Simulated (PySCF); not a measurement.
## What a change does: NMR shielding calculation on C5H13ClSSi

System: C5H13ClSSi.
Method of run A: GIAO PBE0/6-31G NMR shielding, non-relativistic, gas phase (PySCF 2.14.0).

The geometry comes from this level: PBE0-D3(BJ)/def2-SVP. Text and figures count atoms from 1; the logs count them from 0 in places.

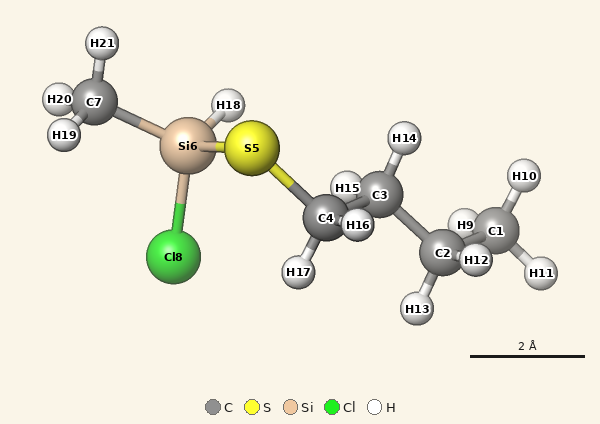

Figure 1. The structure (ball-and-stick view, seen at an oblique angle; atoms are numbered from 1 in the order of the input). Bond lengths as drawn: Cl–Si 2.09 Å, C–C 1.52 Å, C–H 1.10 Å, C–S 1.83 Å, C–Si 1.86 Å, H–Si 1.49 Å and S–Si 2.13 Å.

## Input file, run A
```
{"job": {"kind": "nmr", "xc": "PBE0", "basis": "6-31G", "pop": true}, "charge": 0, "multiplicity": 1}
C     -3.412249     0.492056     0.297689
C     -2.395689    -0.638212     0.295034
C     -1.049277    -0.225274    -0.286694
C     -0.036466    -1.354196    -0.261102
S      1.580741    -0.961285    -1.028450
Si     2.295940     0.593207     0.241753
C      4.124972     0.763806    -0.052226
Cl     1.929641     0.077754     2.229290
H     -3.053864     1.348214     0.891337
H     -3.605402     0.857606    -0.723546
H     -4.374249     0.170597     0.724233
H     -2.792648    -1.495598    -0.276735
H     -2.245645    -1.006314     1.325121
H     -1.174304     0.130400    -1.323565
H     -0.659231     0.632935     0.288275
H     -0.400006    -2.221196    -0.834106
H      0.152971    -1.694588     0.768437
H      1.583285     1.886008     0.042928
H      4.638941    -0.182002     0.172980
H      4.542210     1.556473     0.586968
H      4.318149     1.026297    -1.104303
```

The first line tells a small driver script what to run in PySCF; the rest is the geometry in Å.

Hardware: 1 CPU thread, shared host.

## Output (run A)
```
coarse grid: 18368 points
cycle   1  E = -1345.5055967838  dE =  6.312e-01  |g| = 4.908e-01  |ddm| = 4.015e+00
cycle   2  E = -1345.5011653370  dE =  4.431e-03  |g| = 5.169e-01  |ddm| = 1.438e+00
cycle   3  E = -1345.5831218851  dE = -8.196e-02  |g| = 1.626e-02  |ddm| = 7.261e-01
cycle   4  E = -1345.5831824616  dE = -6.058e-05  |g| = 1.028e-02  |ddm| = 4.709e-02
cycle   5  E = -1345.5832130665  dE = -3.060e-05  |g| = 1.996e-03  |ddm| = 1.658e-02
cycle   6  E = -1345.5832144175  dE = -1.351e-06  |g| = 3.343e-04  |ddm| = 4.532e-03
final grid: 161296 points
cycle   7  E = -1345.4941766683  dE = -1.922e-05  |g| = 9.354e-03  |ddm| = 2.758e-02
cycle   8  E = -1345.4941649099  dE =  1.176e-05  |g| = 1.135e-02  |ddm| = 2.361e-02
cycle   9  E = -1345.4942012667  dE = -3.636e-05  |g| = 4.858e-04  |ddm| = 1.402e-02
cycle  10  E = -1345.4942013373  dE = -7.057e-08  |g| = 1.320e-04  |ddm| = 9.294e-04
cycle  11  E = -1345.4942013418  dE = -4.571e-09  |g| = 2.898e-05  |ddm| = 1.555e-04
cycle  12  E = -1345.4942013421  dE = -2.342e-10  |g| = 1.051e-05  |ddm| = 5.689e-05
converged SCF energy = -1345.4942013421

GIAO shielding tensors (ppm)
atom      isotropic    diamagn.    paramagn.     s11        s22        s33       span
  0 C      183.455     244.152     -60.697    172.538    177.829    199.999     27.461
  1 C      175.366     242.248     -66.882    162.518    172.964    190.617     28.099
  2 C      164.025     246.254     -82.229    139.819    159.674    192.582     52.763
  3 C      167.705     251.288     -83.583    142.549    167.599    192.965     50.416
  4 S      659.211    1057.550    -398.340    607.350    609.210    761.072    153.722
  5 Si     386.419     879.811    -493.392    314.729    410.950    433.578    118.848
  6 C      197.386     254.353     -56.968    187.965    196.364    207.828     19.863
  7 Cl     993.385    1149.467    -156.083    924.924   1022.382   1032.847    107.924
  8 H       31.569      28.483       3.086     26.935     30.773     37.000     10.066
  9 H       31.567      28.811       2.756     27.347     29.763     37.590     10.243
 10 H       31.383      28.685       2.698     26.537     28.458     39.154     12.617
 11 H       31.207      31.083       0.124     25.622     31.283     36.715     11.093
 12 H       31.170      30.359       0.812     25.888     31.978     35.645      9.757
 13 H       31.032      32.177      -1.145     25.922     32.370     34.803      8.881
 14 H       31.066      31.862      -0.796     24.514     32.226     36.458     11.944
 15 H       30.099      32.272      -2.173     23.119     29.874     37.304     14.184
 16 H       29.772      31.939      -2.167     24.215     31.037     34.063      9.848
 17 H       27.096      30.209      -3.113     23.727     24.864     32.695      8.968
 18 H       31.950      29.250       2.700     26.833     30.190     38.826     11.993
 19 H       32.024      28.740       3.284     26.533     29.347     40.190     13.657
 20 H       32.216      29.174       3.043     26.507     29.724     40.419     13.911
```

The input of run B differs as follows (lines with − go, lines with + come):
```diff
-"basis": "6-31G"
+"basis": "STO-3G"
```

What does this change do to the results?

The total energy of run B is 9321.3 kcal/mol higher, which measures the change of settings and not a stability. The HOMO goes from −7.05 to −3.81 eV. The LUMO goes from 0.06 to 4.32 eV. The dipole moment goes from 1.49 to 2.17 D. Of all shieldings, the largest change is that of Cl8, by +197.2 ppm. The SCF takes 11 iterations against 12. The basis functions go from 110 to 65.

## Output (run B)
```
coarse grid: 18368 points
cycle   1  E = -1330.6222656672  dE = -1.556e-01  |g| = 3.926e-01  |ddm| = 5.382e+00
cycle   2  E = -1330.6474413877  dE = -2.518e-02  |g| = 3.367e-01  |ddm| = 1.421e+00
cycle   3  E = -1330.6922752292  dE = -4.483e-02  |g| = 2.470e-02  |ddm| = 6.642e-01
cycle   4  E = -1330.6924922624  dE = -2.170e-04  |g| = 1.065e-02  |ddm| = 6.270e-02
cycle   5  E = -1330.6925318983  dE = -3.964e-05  |g| = 1.720e-03  |ddm| = 1.876e-02
cycle   6  E = -1330.6925330056  dE = -1.107e-06  |g| = 4.357e-04  |ddm| = 3.746e-03
final grid: 161296 points
cycle   7  E = -1330.6397030034  dE = -6.919e-06  |g| = 5.147e-03  |ddm| = 1.664e-02
cycle   8  E = -1330.6397041657  dE = -1.162e-06  |g| = 4.797e-03  |ddm| = 1.422e-02
cycle   9  E = -1330.6397117271  dE = -7.561e-06  |g| = 2.849e-04  |ddm| = 7.030e-03
cycle  10  E = -1330.6397117536  dE = -2.642e-08  |g| = 2.222e-05  |ddm| = 4.285e-04
cycle  11  E = -1330.6397117537  dE = -1.314e-10  |g| = 1.086e-05  |ddm| = 4.599e-05
converged SCF energy = -1330.6397117537

GIAO shielding tensors (ppm)
atom      isotropic    diamagn.    paramagn.     s11        s22        s33       span
  0 C      214.472     241.467     -26.995    206.487    207.779    229.150     22.663
  1 C      208.273     243.724     -35.451    196.816    205.934    222.069     25.252
  2 C      205.243     249.996     -44.752    191.447    200.670    223.613     32.166
  3 C      202.189     248.543     -46.354    182.167    203.121    221.279     39.113
  4 S      810.564    1046.629    -236.065    715.068    754.129    962.495    247.427
  5 Si     491.077     872.280    -381.203    410.494    516.347    546.389    135.896
  6 C      234.666     244.422      -9.757    229.962    235.272    238.762      8.800
  7 Cl    1190.584    1133.126      57.458   1081.076   1238.219   1252.456    171.380
  8 H       31.938      30.587       1.351     26.288     30.681     38.844     12.556
  9 H       31.958      29.416       2.542     26.634     29.758     39.481     12.847
 10 H       31.755      26.877       4.879     26.364     27.930     40.972     14.608
 11 H       31.903      30.769       1.134     25.285     31.071     39.354     14.069
 12 H       31.839      32.188      -0.349     25.517     31.746     38.255     12.738
 13 H       31.840      35.433      -3.593     25.121     32.446     37.952     12.831
 14 H       32.021      38.418      -6.397     24.170     33.544     38.348     14.178
 15 H       31.561      32.259      -0.698     24.179     30.746     39.758     15.579
 16 H       31.516      34.215      -2.699     25.970     31.777     36.802     10.831
 17 H       29.563      35.005      -5.443     25.586     27.468     35.633     10.047
 18 H       31.990      28.214       3.776     26.099     29.833     40.039     13.940
 19 H       32.083      27.509       4.574     25.772     29.100     41.376     15.604
 20 H       32.299      28.668       3.631     25.976     29.392     41.529     15.553
```

## The two runs side by side

| quantity | run A | run B |
| --- | --- | --- |
| outcome | converged | converged |
| total energy (hartree) | −1345.494201 | −1330.639712 |
| HOMO (eV) | −7.05 | −3.81 |
| LUMO (eV) | 0.06 | 4.32 |
| dipole moment (D) | 1.49 | 2.17 |
| shielding of C2 (ppm) | 175.4 | 208.3 |
| shielding of C3 (ppm) | 164.0 | 205.2 |
| shielding of C4 (ppm) | 167.7 | 202.2 |
| shielding of S5 (ppm) | 659.2 | 810.6 |
| shielding of Si6 (ppm) | 386.4 | 491.1 |
| shielding of C7 (ppm) | 197.4 | 234.7 |
| shielding of Cl8 (ppm) | 993.4 | 1190.6 |
| SCF iterations | 12 | 11 |
| basis functions | 110 | 65 |
| wall time (shared host) | 22 s | 8.7 s |
